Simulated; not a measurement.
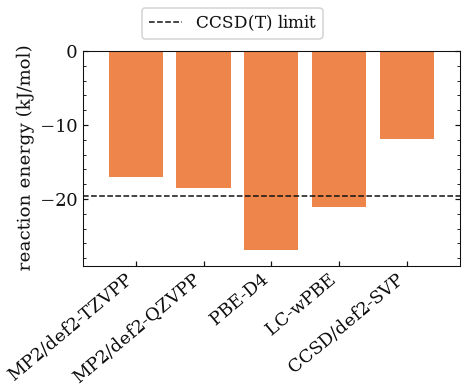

Electronic reaction energy of C₂H₇FSi (CC[SiH2]F) + PH₃ (P) → SiPH₄F (F[SiH2]P) + C₂H₆ (CC) (SMILES in brackets) at several levels (functionals in def2-TZVPP unless a basis is named), isolated molecules at PBE0-D4 triple-zeta geometries, minima by their frequencies, no zero-point or thermal terms. The line is frozen-core CCSD(T) at the basis limit (MP2 extrapolated from triple and quadruple zeta, plus CCSD(T) less MP2 in a smaller set). No dispersion term is added to LC-wPBE. The distance of MP2/def2-TZVPP, MP2/def2-QZVPP and CCSD/def2-SVP to the limit includes basis error.

### Which level comes closest to the line (CCSD(T) limit), and which misses most?

Closest MP2/def2-QZVPP (−18.5 kJ/mol), against −19.6 kJ/mol; farthest CCSD/def2-SVP (−11.9 kJ/mol).

### Give the values.

| level | kJ/mol | less CCSD(T) limit |
| --- | --- | --- |
| MP2/def2-TZVPP | −17.1 | 2.5 |
| MP2/def2-QZVPP | −18.5 | 1.0 |
| PBE-D4 | −26.9 | −7.3 |
| LC-wPBE | −21.1 | −1.6 |
| CCSD/def2-SVP | −11.9 | 7.6 |
| CCSD(T) limit | −19.6 | 0.0 |

Caveats: one conformer of each flexible molecule.
